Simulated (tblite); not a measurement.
**Frequency calculation of C₅H₁₄BNO**

- system: C₅H₁₄BNO
- method: GFN2-xTB harmonic vibrations, gas phase (tblite 0.8.0)

It belongs to a series of runs on one base structure; here: H on C replaced by CH2OH.

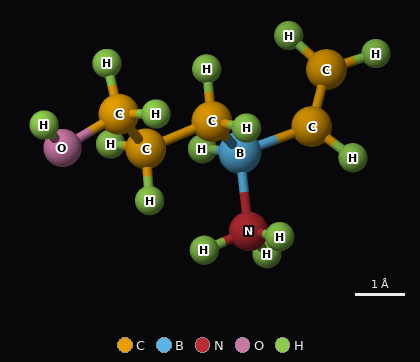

Figure 1. The input geometry (ball-and-stick view, seen at a tilt).

Input:
```
{"job": {"kind": "ir", "xc": "GFN2-xTB", "basis": "xTB"}, "charge": 0, "multiplicity": 1}
C      2.835829     1.846285    -0.220110
C      2.420297     0.683741     0.257361
B      1.188815    -0.175139    -0.293405
N      1.351151    -1.665581     0.402603
C     -0.241781     0.401704     0.247361
C     -1.452258    -0.446713    -0.143405
C     -2.771824     0.192387     0.276411
O     -3.820204    -0.730572     0.038413
H      2.356589     2.300293    -1.072754
H      3.658978     2.404057     0.204472
H      2.960006     0.301848     1.126457
H      1.207028    -0.365999    -1.468543
H      1.322617    -1.546698     1.410092
H      2.234993    -2.076887     0.124251
H      0.577667    -2.248408     0.100895
H     -0.387834     1.404829    -0.155995
H     -0.236768     0.515404     1.336415
H     -1.413730    -1.432045     0.330343
H     -1.469008    -0.597409    -1.223429
H     -2.734778     0.451752     1.345622
H     -2.936926     1.117423    -0.292953
H     -4.659269    -0.314888     0.259438
```

The first line tells a small driver script what to run in tblite; the rest is the geometry in Å.

Launch command:
```bash
OMP_NUM_THREADS=1 python <driver script> task.json out
```

Log:
```
mode    cm-1     km/mol
  1     -14.4      0.61
  2      47.7      8.05
  3      74.5      8.51
  4     107.6      5.69
  5     120.8      4.79
  6     156.2      1.65
  7     185.5     12.17
  8     248.3      6.93
  9     289.5     34.31
 10     298.3    123.44
 11     346.9     10.79
 12     406.7      4.37
 13     429.2     11.32
 14     577.6      0.56
 15     634.9     30.36
 16     684.4     14.55
 17     705.7     60.65
 18     780.4     36.79
 19     840.3     23.75
 20     885.8      8.48
 21     903.8      5.16
 22     919.7      9.73
 23    1012.9      8.94
 24    1019.2     42.39
 25    1042.9      0.39
 26    1047.1     28.67
 27    1063.0      8.43
 28    1068.3    134.96
 29    1084.2     92.54
 30    1109.7     50.64
 31    1174.1     14.67
 32    1200.2     44.77
 33    1210.9    198.85
 34    1260.7     40.57
 35    1275.6     19.62
 36    1287.7      6.56
 37    1319.8      0.01
 38    1335.2     10.14
 39    1377.6      9.81
 40    1428.4      1.16
 41    1488.5     40.83
 42    1490.0     33.54
 43    1495.5      8.67
 44    1500.5     20.74
 45    1515.9      0.50
 46    1688.0      2.34
 47    2453.7    196.40
 48    2850.9     75.92
 49    2892.2     51.46
 50    2927.7     73.82
 51    2932.6    118.98
 52    2943.8    136.15
 53    2993.7     58.44
 54    2996.2     57.69
 55    3050.0    100.25
 56    3095.6     68.33
 57    3412.0      4.85
 58    3430.5     17.87
 59    3443.1     16.85
 60    3567.0      4.66
```

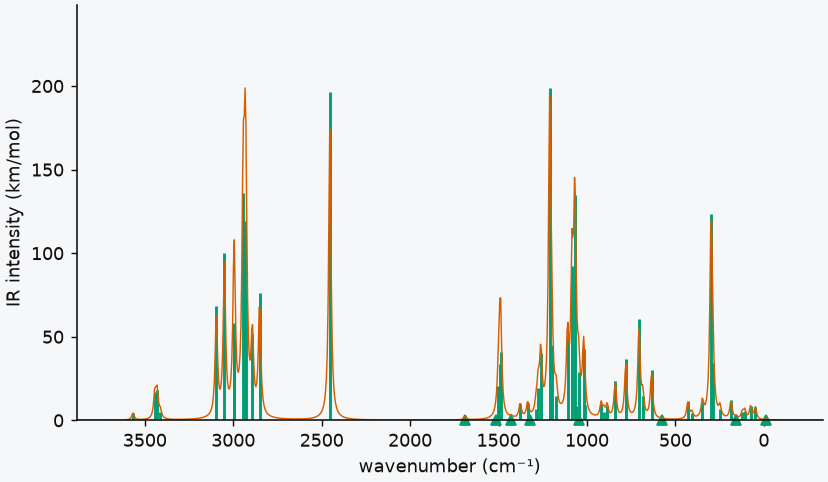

Figure 2. Harmonic infrared spectrum, unscaled: sticks (degenerate modes added up, dark ones marked on the axis) with a Lorentzian envelope of 16 cm⁻¹ full width, scaled to the tallest stick; imaginary modes are drawn at negative wavenumbers. 60 modes from 14i to 3567 cm⁻¹, 1 imaginary beyond 8i (14i cm⁻¹): not a clean minimum; so soft a mode can be a shallow saddle, an incomplete relaxation or noise of the force constants. The strongest line is at 1211 cm⁻¹ (199 km/mol).

Summary:

- outcome: converged
- total energy: −707.6758 eV
- zero-point energy: 118.8390 kcal/mol
- hardware: 1 CPU thread, shared host
- wall time: 1.2 s
- peak memory: 0.18 GiB

Hardware used: one thread of Arm Neoverse N1. The machine was shared with other jobs.
